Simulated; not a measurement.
**CH5BClFO2: molecular dynamics (part 1 of 3)**

System: CH5BClFO2.
Method: RKS PBE/def2-SVP.

It belongs to a series of runs on one base structure; here: dynamics from the highest image of the converged band. Figures and captions count atoms from 1; the log counts them from 0 in places.

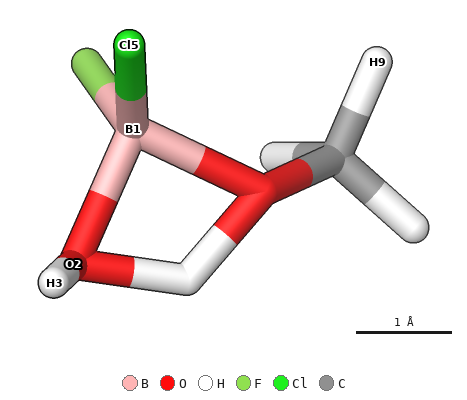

Figure 1. The input geometry (stick view, seen at a tilt; atoms are numbered from 1 in the order of the input). Bond lengths as drawn: B–Cl 1.83 Å, B–F 1.36 Å, B–O 1.55 Å, C–H 1.11 Å, C–O 1.43 Å and H–O 0.98 to 1.24 Å.

Input
```yaml
crystal:
  periodic: [false, false, false]
  atoms:
    - { symbol: B, position_ang: [0.084434, 0.170138, 0.475642] }
    - { symbol: O, position_ang: [-0.947668, -0.500536, 1.424202] }
    - { symbol: H, position_ang: [-1.757288, -0.730187, 0.926559] }
    - { symbol: F, position_ang: [1.347188, -0.278992, 0.699185] }
    - { symbol: Cl, position_ang: [-0.475612, 0.139216, -1.26542] }
    - { symbol: O, position_ang: [-0.188321, 1.523167, 1.171579] }
    - { symbol: C, position_ang: [0.871539, 2.305751, 1.726461] }
    - { symbol: H, position_ang: [1.562225, 1.692108, 2.340791] }
    - { symbol: H, position_ang: [1.443664, 2.772534, 0.899754] }
    - { symbol: H, position_ang: [0.423301, 3.105512, 2.346711] }
    - { symbol: H, position_ang: [-0.891263, 0.684791, 1.762333] }
basis:
  gaussian: { orbitals: def2-SVP }
hamiltonian:
  xc: pbe
md:
  timestep: 0.5
  n_steps: 200
  ensemble: nve
  temperature: 300.0
  initial_velocities: maxwell_boltzmann
  seed: 11273
```

Run on 4 threads of Intel Xeon @ 2.50GHz (Skylake/Cascade Lake), 32 GiB of memory available, shared host.

Launched with:
```bash
dft run input.yaml --threads 4 --pin off --max-ram 5120MiB --backend cpu --events-out ev --progress --plain --runs-dir out
```

The program's output
```
Engine: dft, x86_64-unknown-linux-gnu
Functional definition: PBE
  parameter kappa = 0.804
  parameter beta = 0.06672455060314922
  exchange = pbe_x(kappa = kappa, mu = beta*pi^2/3)
  correlation = pbe_c(beta = beta)
1231 factors; their error is unknown
mean field evaluation 1: about -21099.3207 eV, gradient 6.4e1 eV
mean field evaluation 2: about -21086.0908 eV, gradient 1.1e2 eV
mean field evaluation 4: about -21106.9717 eV, gradient 4.0e0 eV
mean field evaluation 8: about -21107.0054 eV, gradient 1.2e-1 eV
mean field evaluation 16: about -21106.9518 eV, gradient 3.7e-4 eV
mean field -21106.95184374 eV, -775.6661734515 hartree, gradient 2.6e-5 eV, S^2 0.000000; 0 other end points of the search recorded, 0 dependent functions left out
the calculation of the forces begins
reference -21106.95187682 eV, -775.6661746672 hartree; 29, 29 occupied and 84, 84 virtual orbitals, 1231 factors
md step     0: t =     0.00 fs  T =   300.0 K  F+E_penalty+E_count = -21106.95184374 eV  E_kin = 0.349002 eV  conserved = -21106.60284174 eV  (29 SCF iters)
these checks for a lower state are left out or cut short: starts, cluster_reference, orbital_swaps, neighbouring_geometries, increment
1231 factors; their error is unknown
mean field -21106.94690435 eV, -775.6659919323 hartree, gradient 1.7e-5 eV, S^2 0.000000; 0 other end points of the search recorded, 0 dependent functions left out
the calculation of the forces begins
reference -21106.94693746 eV, -775.6659931492 hartree; 29, 29 occupied and 84, 84 virtual orbitals, 1231 factors
md step     1: t =     0.50 fs  T =   295.8 K  F+E_penalty+E_count = -21106.94690435 eV  E_kin = 0.344169 eV  conserved = -21106.60273584 eV  (31 SCF iters)
[... from here on the SCF iterations and repeated set-up lines of each step are left out, up to the last step ...]
md step     2: t =     1.00 fs  T =   284.6 K  F+E_penalty+E_count = -21106.93359683 eV  E_kin = 0.331078 eV  conserved = -21106.60251869 eV  (31 SCF iters)
md step     3: t =     1.50 fs  T =   269.0 K  F+E_penalty+E_count = -21106.91524909 eV  E_kin = 0.312980 eV  conserved = -21106.60226955 eV  (31 SCF iters)
md step     4: t =     2.00 fs  T =   252.5 K  F+E_penalty+E_count = -21106.89574555 eV  E_kin = 0.293686 eV  conserved = -21106.60205998 eV  (31 SCF iters)
md step     5: t =     2.50 fs  T =   237.6 K  F+E_penalty+E_count = -21106.87839432 eV  E_kin = 0.276458 eV  conserved = -21106.60193627 eV  (31 SCF iters)
md step     6: t =     3.00 fs  T =   226.3 K  F+E_penalty+E_count = -21106.86516612 eV  E_kin = 0.263249 eV  conserved = -21106.60191668 eV  (31 SCF iters)
md step     7: t =     3.50 fs  T =   218.7 K  F+E_penalty+E_count = -21106.85638498 eV  E_kin = 0.254392 eV  conserved = -21106.60199280 eV  (31 SCF iters)
md step     8: t =     4.00 fs  T =   213.8 K  F+E_penalty+E_count = -21106.85086267 eV  E_kin = 0.248731 eV  conserved = -21106.60213188 eV  (31 SCF iters)
md step     9: t =     4.50 fs  T =   209.9 K  F+E_penalty+E_count = -21106.84642882 eV  E_kin = 0.244146 eV  conserved = -21106.60228308 eV  (31 SCF iters)
md step    10: t =     5.00 fs  T =   204.9 K  F+E_penalty+E_count = -21106.84075078 eV  E_kin = 0.238362 eV  conserved = -21106.60238865 eV  (31 SCF iters)
md step    11: t =     5.50 fs  T =   197.6 K  F+E_penalty+E_count = -21106.83224878 eV  E_kin = 0.229846 eV  conserved = -21106.60240270 eV  (30 SCF iters)
md step    12: t =     6.00 fs  T =   187.8 K  F+E_penalty+E_count = -21106.82080797 eV  E_kin = 0.218498 eV  conserved = -21106.60230969 eV  (31 SCF iters)
md step    13: t =     6.50 fs  T =   176.9 K  F+E_penalty+E_count = -21106.80798641 eV  E_kin = 0.205850 eV  conserved = -21106.60213677 eV  (31 SCF iters)
md step    14: t =     7.00 fs  T =   167.3 K  F+E_penalty+E_count = -21106.79656693 eV  E_kin = 0.194621 eV  conserved = -21106.60194574 eV  (30 SCF iters)
md step    15: t =     7.50 fs  T =   161.4 K  F+E_penalty+E_count = -21106.78959224 eV  E_kin = 0.187786 eV  conserved = -21106.60180607 eV  (30 SCF iters)
md step    16: t =     8.00 fs  T =   161.2 K  F+E_penalty+E_count = -21106.78927031 eV  E_kin = 0.187501 eV  conserved = -21106.60176957 eV  (31 SCF iters)
md step    17: t =     8.50 fs  T =   167.0 K  F+E_penalty+E_count = -21106.79617201 eV  E_kin = 0.194322 eV  conserved = -21106.60184995 eV  (31 SCF iters)
md step    18: t =     9.00 fs  T =   177.9 K  F+E_penalty+E_count = -21106.80903241 eV  E_kin = 0.207016 eV  conserved = -21106.60201631 eV  (29 SCF iters)
md step    19: t =     9.50 fs  T =   191.7 K  F+E_penalty+E_count = -21106.82524168 eV  E_kin = 0.223036 eV  conserved = -21106.60220549 eV  (31 SCF iters)
md step    20: t =    10.00 fs  T =   205.8 K  F+E_penalty+E_count = -21106.84182324 eV  E_kin = 0.239472 eV  conserved = -21106.60235137 eV  (31 SCF iters)
md step    21: t =    10.50 fs  T =   218.4 K  F+E_penalty+E_count = -21106.85645179 eV  E_kin = 0.254036 eV  conserved = -21106.60241557 eV  (31 SCF iters)
md step    22: t =    11.00 fs  T =   228.4 K  F+E_penalty+E_count = -21106.86805282 eV  E_kin = 0.265653 eV  conserved = -21106.60240030 eV  (30 SCF iters)
md step    23: t =    11.50 fs  T =   235.9 K  F+E_penalty+E_count = -21106.87678717 eV  E_kin = 0.274448 eV  conserved = -21106.60233918 eV  (30 SCF iters)
md step    24: t =    12.00 fs  T =   241.8 K  F+E_penalty+E_count = -21106.88355783 eV  E_kin = 0.281284 eV  conserved = -21106.60227415 eV  (30 SCF iters)
md step    25: t =    12.50 fs  T =   246.8 K  F+E_penalty+E_count = -21106.88937195 eV  E_kin = 0.287136 eV  conserved = -21106.60223602 eV  (30 SCF iters)
md step    26: t =    13.00 fs  T =   251.5 K  F+E_penalty+E_count = -21106.89486814 eV  E_kin = 0.292634 eV  conserved = -21106.60223379 eV  (31 SCF iters)
md step    27: t =    13.50 fs  T =   256.1 K  F+E_penalty+E_count = -21106.90017721 eV  E_kin = 0.297924 eV  conserved = -21106.60225291 eV  (29 SCF iters)
md step    28: t =    14.00 fs  T =   260.3 K  F+E_penalty+E_count = -21106.90511619 eV  E_kin = 0.302846 eV  conserved = -21106.60227017 eV  (29 SCF iters)
md step    29: t =    14.50 fs  T =   264.1 K  F+E_penalty+E_count = -21106.90953286 eV  E_kin = 0.307264 eV  conserved = -21106.60226897 eV  (29 SCF iters)
md step    30: t =    15.00 fs  T =   267.6 K  F+E_penalty+E_count = -21106.91354134 eV  E_kin = 0.311287 eV  conserved = -21106.60225444 eV  (30 SCF iters)
md step    31: t =    15.50 fs  T =   270.9 K  F+E_penalty+E_count = -21106.91742166 eV  E_kin = 0.315166 eV  conserved = -21106.60225592 eV  (29 SCF iters)
md step    32: t =    16.00 fs  T =   274.1 K  F+E_penalty+E_count = -21106.92118177 eV  E_kin = 0.318878 eV  conserved = -21106.60230410 eV  (29 SCF iters)
md step    33: t =    16.50 fs  T =   276.5 K  F+E_penalty+E_count = -21106.92411940 eV  E_kin = 0.321722 eV  conserved = -21106.60239784 eV  (29 SCF iters)
md step    34: t =    17.00 fs  T =   277.1 K  F+E_penalty+E_count = -21106.92486315 eV  E_kin = 0.322373 eV  conserved = -21106.60248988 eV  (30 SCF iters)
md step    35: t =    17.50 fs  T =   274.7 K  F+E_penalty+E_count = -21106.92209393 eV  E_kin = 0.319584 eV  conserved = -21106.60251004 eV  (30 SCF iters)
md step    36: t =    18.00 fs  T =   269.2 K  F+E_penalty+E_count = -21106.91558949 eV  E_kin = 0.313175 eV  conserved = -21106.60241486 eV  (29 SCF iters)
md step    37: t =    18.50 fs  T =   261.9 K  F+E_penalty+E_count = -21106.90686275 eV  E_kin = 0.304638 eV  conserved = -21106.60222455 eV  (30 SCF iters)
md step    38: t =    19.00 fs  T =   255.2 K  F+E_penalty+E_count = -21106.89885035 eV  E_kin = 0.296833 eV  conserved = -21106.60201735 eV  (28 SCF iters)
md step    39: t =    19.50 fs  T =   251.7 K  F+E_penalty+E_count = -21106.89473737 eV  E_kin = 0.292854 eV  conserved = -21106.60188309 eV  (30 SCF iters)
md step    40: t =    20.00 fs  T =   253.4 K  F+E_penalty+E_count = -21106.89660390 eV  E_kin = 0.294734 eV  conserved = -21106.60186974 eV  (29 SCF iters)
md step    41: t =    20.50 fs  T =   260.2 K  F+E_penalty+E_count = -21106.90468337 eV  E_kin = 0.302722 eV  conserved = -21106.60196173 eV  (29 SCF iters)
md step    42: t =    21.00 fs  T =   271.2 K  F+E_penalty+E_count = -21106.91756299 eV  E_kin = 0.315461 eV  conserved = -21106.60210154 eV  (29 SCF iters)
md step    43: t =    21.50 fs  T =   284.4 K  F+E_penalty+E_count = -21106.93303327 eV  E_kin = 0.330803 eV  conserved = -21106.60222979 eV  (29 SCF iters)
md step    44: t =    22.00 fs  T =   298.0 K  F+E_penalty+E_count = -21106.94900718 eV  E_kin = 0.346696 eV  conserved = -21106.60231138 eV  (30 SCF iters)
md step    45: t =    22.50 fs  T =   311.0 K  F+E_penalty+E_count = -21106.96410546 eV  E_kin = 0.361769 eV  conserved = -21106.60233679 eV  (31 SCF iters)
md step    46: t =    23.00 fs  T =   322.8 K  F+E_penalty+E_count = -21106.97785457 eV  E_kin = 0.375545 eV  conserved = -21106.60230997 eV  (30 SCF iters)
md step    47: t =    23.50 fs  T =   333.9 K  F+E_penalty+E_count = -21106.99064217 eV  E_kin = 0.388399 eV  conserved = -21106.60224324 eV  (31 SCF iters)
md step    48: t =    24.00 fs  T =   345.0 K  F+E_penalty+E_count = -21107.00352016 eV  E_kin = 0.401361 eV  conserved = -21106.60215892 eV  (31 SCF iters)
md step    49: t =    24.50 fs  T =   357.4 K  F+E_penalty+E_count = -21107.01783244 eV  E_kin = 0.415740 eV  conserved = -21106.60209266 eV  (29 SCF iters)
md step    50: t =    25.00 fs  T =   371.8 K  F+E_penalty+E_count = -21107.03464344 eV  E_kin = 0.432560 eV  conserved = -21106.60208363 eV  (29 SCF iters)
md step    51: t =    25.50 fs  T =   388.5 K  F+E_penalty+E_count = -21107.05412861 eV  E_kin = 0.451976 eV  conserved = -21106.60215277 eV  (30 SCF iters)
md step    52: t =    26.00 fs  T =   406.6 K  F+E_penalty+E_count = -21107.07525342 eV  E_kin = 0.472966 eV  conserved = -21106.60228778 eV  (29 SCF iters)
md step    53: t =    26.50 fs  T =   424.2 K  F+E_penalty+E_count = -21107.09597165 eV  E_kin = 0.493525 eV  conserved = -21106.60244701 eV  (29 SCF iters)
md step    54: t =    27.00 fs  T =   439.5 K  F+E_penalty+E_count = -21107.11385864 eV  E_kin = 0.511275 eV  conserved = -21106.60258400 eV  (30 SCF iters)
md step    55: t =    27.50 fs  T =   450.6 K  F+E_penalty+E_count = -21107.12683686 eV  E_kin = 0.524172 eV  conserved = -21106.60266492 eV  (29 SCF iters)
md step    56: t =    28.00 fs  T =   456.5 K  F+E_penalty+E_count = -21107.13372266 eV  E_kin = 0.531052 eV  conserved = -21106.60267073 eV  (29 SCF iters)
md step    57: t =    28.50 fs  T =   457.3 K  F+E_penalty+E_count = -21107.13453644 eV  E_kin = 0.531942 eV  conserved = -21106.60259443 eV  (29 SCF iters)
md step    58: t =    29.00 fs  T =   454.0 K  F+E_penalty+E_count = -21107.13059122 eV  E_kin = 0.528144 eV  conserved = -21106.60244695 eV  (30 SCF iters)
md step    59: t =    29.50 fs  T =   448.7 K  F+E_penalty+E_count = -21107.12427026 eV  E_kin = 0.522000 eV  conserved = -21106.60227046 eV  (30 SCF iters)
md step    60: t =    30.00 fs  T =   443.7 K  F+E_penalty+E_count = -21107.11835976 eV  E_kin = 0.516231 eV  conserved = -21106.60212880 eV  (29 SCF iters)
md step    61: t =    30.50 fs  T =   441.0 K  F+E_penalty+E_count = -21107.11505847 eV  E_kin = 0.512978 eV  conserved = -21106.60208051 eV  (29 SCF iters)
md step    62: t =    31.00 fs  T =   440.9 K  F+E_penalty+E_count = -21107.11509748 eV  E_kin = 0.512955 eV  conserved = -21106.60214225 eV  (28 SCF iters)
md step    63: t =    31.50 fs  T =   442.9 K  F+E_penalty+E_count = -21107.11749873 eV  E_kin = 0.515224 eV  conserved = -21106.60227523 eV  (28 SCF iters)
md step    64: t =    32.00 fs  T =   445.1 K  F+E_penalty+E_count = -21107.12016712 eV  E_kin = 0.517761 eV  conserved = -21106.60240633 eV  (28 SCF iters)
md step    65: t =    32.50 fs  T =   445.7 K  F+E_penalty+E_count = -21107.12100405 eV  E_kin = 0.518536 eV  conserved = -21106.60246834 eV  (29 SCF iters)
md step    66: t =    33.00 fs  T =   444.0 K  F+E_penalty+E_count = -21107.11893679 eV  E_kin = 0.516502 eV  conserved = -21106.60243461 eV  (28 SCF iters)
md step    67: t =    33.50 fs  T =   440.1 K  F+E_penalty+E_count = -21107.11435060 eV  E_kin = 0.512025 eV  conserved = -21106.60232581 eV  (29 SCF iters)
md step    68: t =    34.00 fs  T =   435.5 K  F+E_penalty+E_count = -21107.10879943 eV  E_kin = 0.506608 eV  conserved = -21106.60219181 eV  (29 SCF iters)
md step    69: t =    34.50 fs  T =   431.7 K  F+E_penalty+E_count = -21107.10427070 eV  E_kin = 0.502192 eV  conserved = -21106.60207862 eV  (30 SCF iters)
md step    70: t =    35.00 fs  T =   430.2 K  F+E_penalty+E_count = -21107.10248281 eV  E_kin = 0.500475 eV  conserved = -21106.60200735 eV  (30 SCF iters)
md step    71: t =    35.50 fs  T =   432.0 K  F+E_penalty+E_count = -21107.10453868 eV  E_kin = 0.502562 eV  conserved = -21106.60197640 eV  (30 SCF iters)
md step    72: t =    36.00 fs  T =   437.5 K  F+E_penalty+E_count = -21107.11090411 eV  E_kin = 0.508921 eV  conserved = -21106.60198305 eV  (30 SCF iters)
md step    73: t =    36.50 fs  T =   446.5 K  F+E_penalty+E_count = -21107.12143613 eV  E_kin = 0.519403 eV  conserved = -21106.60203267 eV  (30 SCF iters)
md step    74: t =    37.00 fs  T =   458.3 K  F+E_penalty+E_count = -21107.13532101 eV  E_kin = 0.533193 eV  conserved = -21106.60212832 eV  (30 SCF iters)
md step    75: t =    37.50 fs  T =   471.8 K  F+E_penalty+E_count = -21107.15106187 eV  E_kin = 0.548807 eV  conserved = -21106.60225453 eV  (30 SCF iters)
md step    76: t =    38.00 fs  T =   485.1 K  F+E_penalty+E_count = -21107.16673594 eV  E_kin = 0.564359 eV  conserved = -21106.60237651 eV  (31 SCF iters)
md step    77: t =    38.50 fs  T =   496.9 K  F+E_penalty+E_count = -21107.18053112 eV  E_kin = 0.578076 eV  conserved = -21106.60245487 eV  (29 SCF iters)
md step    78: t =    39.00 fs  T =   506.2 K  F+E_penalty+E_count = -21107.19133719 eV  E_kin = 0.588872 eV  conserved = -21106.60246562 eV  (31 SCF iters)
md step    79: t =    39.50 fs  T =   512.9 K  F+E_penalty+E_count = -21107.19910879 eV  E_kin = 0.596700 eV  conserved = -21106.60240833 eV  (31 SCF iters)
md step    80: t =    40.00 fs  T =   517.9 K  F+E_penalty+E_count = -21107.20484395 eV  E_kin = 0.602534 eV  conserved = -21106.60231017 eV  (31 SCF iters)
md step    81: t =    40.50 fs  T =   522.6 K  F+E_penalty+E_count = -21107.21014653 eV  E_kin = 0.607930 eV  conserved = -21106.60221654 eV  (31 SCF iters)
md step    82: t =    41.00 fs  T =   528.1 K  F+E_penalty+E_count = -21107.21650183 eV  E_kin = 0.614325 eV  conserved = -21106.60217702 eV  (31 SCF iters)
md step    83: t =    41.50 fs  T =   534.9 K  F+E_penalty+E_count = -21107.22452448 eV  E_kin = 0.622305 eV  conserved = -21106.60221910 eV  (30 SCF iters)
md step    84: t =    42.00 fs  T =   542.6 K  F+E_penalty+E_count = -21107.23354657 eV  E_kin = 0.631214 eV  conserved = -21106.60233248 eV  (30 SCF iters)
md step    85: t =    42.50 fs  T =   549.6 K  F+E_penalty+E_count = -21107.24178799 eV  E_kin = 0.639317 eV  conserved = -21106.60247092 eV  (29 SCF iters)
md step    86: t =    43.00 fs  T =   554.0 K  F+E_penalty+E_count = -21107.24705911 eV  E_kin = 0.644482 eV  conserved = -21106.60257723 eV  (30 SCF iters)
md step    87: t =    43.50 fs  T =   554.5 K  F+E_penalty+E_count = -21107.24764594 eV  E_kin = 0.645037 eV  conserved = -21106.60260898 eV  (30 SCF iters)
md step    88: t =    44.00 fs  T =   550.5 K  F+E_penalty+E_count = -21107.24298085 eV  E_kin = 0.640427 eV  conserved = -21106.60255365 eV  (30 SCF iters)
```

Cost: the PBE/def2-SVP dynamics run behind this (11 atoms in its input) took 3.7 min of wall time on 4 threads of Intel Xeon Platinum 8259CL (Skylake/Cascade Lake). The machine was shared, so the time is rough. The program was a development build.
